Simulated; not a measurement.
```xyz
8
charge 0, multiplicity 1
Si   -1.1089    1.1212   -0.3632
Cl   -0.8582   -0.7308   -1.1660
Cl   -3.0986    1.4930   -0.1667
C    -0.2781    2.4111   -1.3714
F    -0.4939    1.0849    1.0977
H     0.7898    2.1956   -1.4476
H    -0.7024    2.4385   -2.3765
H    -0.4092    3.3916   -0.9087
```

Describe the molecule in this file.

It has 8 atoms: 1 carbon, 3 hydrogen, 2 chlorine, 1 fluorine and 1 silicon (CH3Cl2FSi). The point group is Cs. Coordination: 1 Si tetrahedral; 1 C tetrahedral.

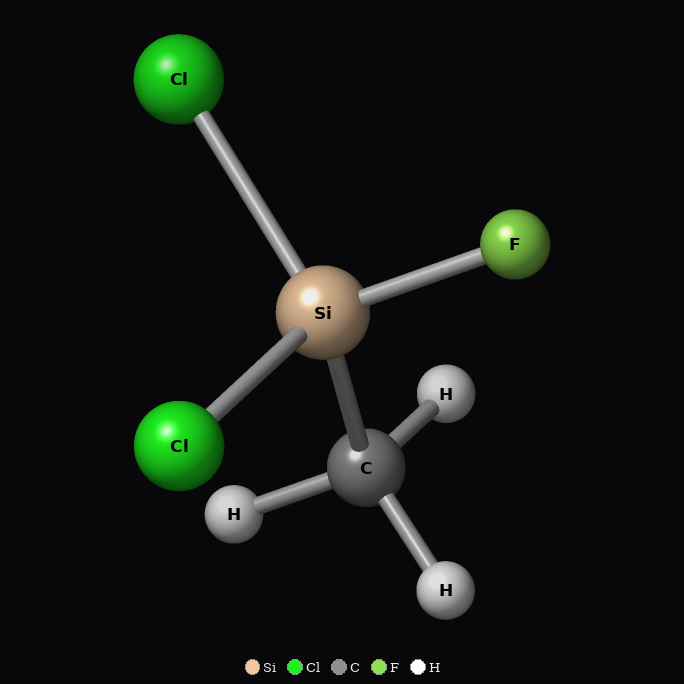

Simulated data, not a measurement (program: the program).
